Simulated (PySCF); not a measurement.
**C$_{2}$H$_{4}$BFO$_{2}$: NMR shielding calculation**

C$_{2}$H$_{4}$BFO$_{2}$, SMILES FB1OCCO1, computed with GIAO wB97X-D/pcSseg-2 NMR shielding, non-relativistic, gas phase (PySCF 2.14.0).

The geometry comes from this level: PBE0-D3(BJ)/def2-SVP. Figures and captions count atoms from 1; the log counts them from 0 in places.

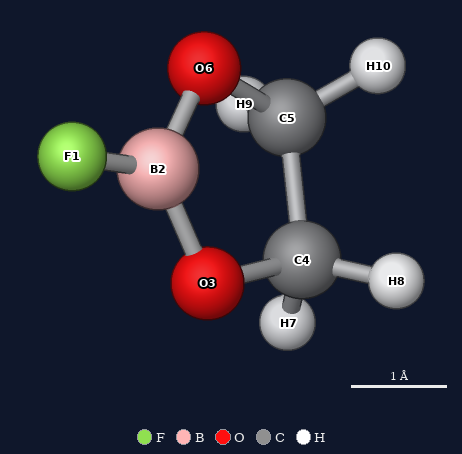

*The structure (ball-and-stick view, seen at a tilt; atoms are numbered from 1 in the order of the input).*

Bond lengths as drawn: B–F 1.32 Å, B–O 1.36 Å, C–C 1.55 Å, C–H 1.10 Å and C–O 1.42 Å.

## Input file
```
{"job": {"kind": "nmr", "xc": "wB97X-D", "basis": "pcSseg-2", "pop": false}, "charge": 0, "multiplicity": 1}
F     -1.643041     2.321390     0.498540
B     -0.957752     1.220101     0.279027
O     -1.550165     0.041747    -0.052275
C     -0.525107    -0.933263    -0.121977
C      0.792729    -0.132589    -0.021743
O      0.398314     1.170765     0.367886
H     -0.608890    -1.495200    -1.064469
H     -0.644893    -1.645426     0.711225
H      1.321018    -0.077930    -0.988152
H      1.488185    -0.549424     0.722368
```

The first line tells a small driver script what to run in PySCF; the rest is the geometry in Å.

Run on 1 CPU thread, shared host.

Launch command:
```bash
OMP_NUM_THREADS=1 python <driver script> task.json out
```

## The program's output
```
coarse grid: 9000 points
cycle   1  E = -353.7959401794  dE =  1.157e+00  |g| = 9.440e-01  |ddm| = 2.109e+00
cycle   2  E = -353.7796467611  dE =  1.629e-02  |g| = 1.052e+00  |ddm| = 8.878e-01
cycle   3  E = -353.9491366653  dE = -1.695e-01  |g| = 4.779e-02  |ddm| = 4.619e-01
cycle   4  E = -353.9495476912  dE = -4.110e-04  |g| = 2.596e-02  |ddm| = 3.959e-02
cycle   5  E = -353.9496477405  dE = -1.000e-04  |g| = 1.066e-02  |ddm| = 1.676e-02
cycle   6  E = -353.9496641523  dE = -1.641e-05  |g| = 1.452e-03  |ddm| = 4.876e-03
cycle   7  E = -353.9496646475  dE = -4.952e-07  |g| = 4.323e-04  |ddm| = 1.598e-03
final grid: 89136 points
cycle   8  E = -353.9438258680  dE = -2.059e-04  |g| = 7.312e-03  |ddm| = 5.092e-02
cycle   9  E = -353.9438285705  dE = -2.702e-06  |g| = 6.894e-03  |ddm| = 7.743e-03
cycle  10  E = -353.9438359449  dE = -7.374e-06  |g| = 7.866e-04  |ddm| = 2.816e-03
cycle  11  E = -353.9438360256  dE = -8.070e-08  |g| = 4.238e-04  |ddm| = 6.755e-04
cycle  12  E = -353.9438360600  dE = -3.444e-08  |g| = 6.798e-05  |ddm| = 2.489e-04
cycle  13  E = -353.9438360610  dE = -9.491e-10  |g| = 3.287e-05  |ddm| = 6.492e-05
cycle  14  E = -353.9438360612  dE = -2.223e-10  |g| = 9.167e-06  |ddm| = 2.566e-05
```

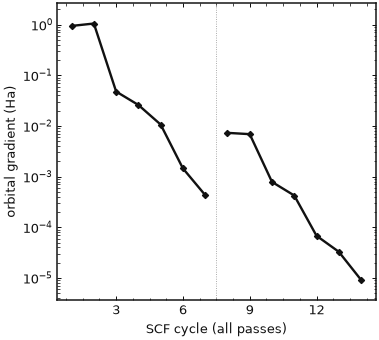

*Convergence of the self-consistent field: orbital gradient against the SCF cycle. The dotted line marks the change from a coarse to the final integration grid.*

The first 7 cycles use a coarse grid, the final grid takes over at cycle 8, and the field converges after 14 cycles in all.

```
converged SCF energy = -353.9438360612

GIAO shielding tensors (ppm)
atom      isotropic    diamagn.    paramagn.     s11        s22        s33       span
  0 F      341.272     463.657    -122.385    231.328    363.049    429.438    198.110
  1 B       79.417     197.557    -118.140     66.862     84.670     86.718     19.856
  2 O      244.520     386.589    -142.069    135.575    275.737    322.247    186.671
  3 C      115.474     241.049    -125.574     79.862    102.500    164.060     84.198
  4 C      115.470     241.306    -125.836     79.896    102.479    164.037     84.141
  5 O      244.560     387.532    -142.972    135.643    275.802    322.235    186.591
  6 H       27.206      29.143      -1.937     23.968     25.700     31.948      7.980
  7 H       27.190      29.331      -2.141     23.190     25.877     32.503      9.313
  8 H       27.190      29.698      -2.508     23.191     25.877     32.503      9.313
  9 H       27.204      29.361      -2.157     23.969     25.696     31.945      7.976
```

## Key numbers

| quantity | value |
| --- | --- |
| outcome | converged |
| total energy | −353.943836 hartree |
| HOMO | −10.29 eV |
| LUMO | 2.11 eV |
| dipole moment | 3.29 D |
| isotropic shielding, F | 341.3 ppm |
| isotropic shielding, B | 79.4 ppm |
| isotropic shielding, O | 244.5 ppm |
| isotropic shielding, C | 115.5 ppm |
| isotropic shielding, H | 27.2 ppm |
| wall time | 69 s |
| peak memory | 1.1 GiB |

Hardware used: one thread of Arm Neoverse V2. The machine was shared with other jobs.
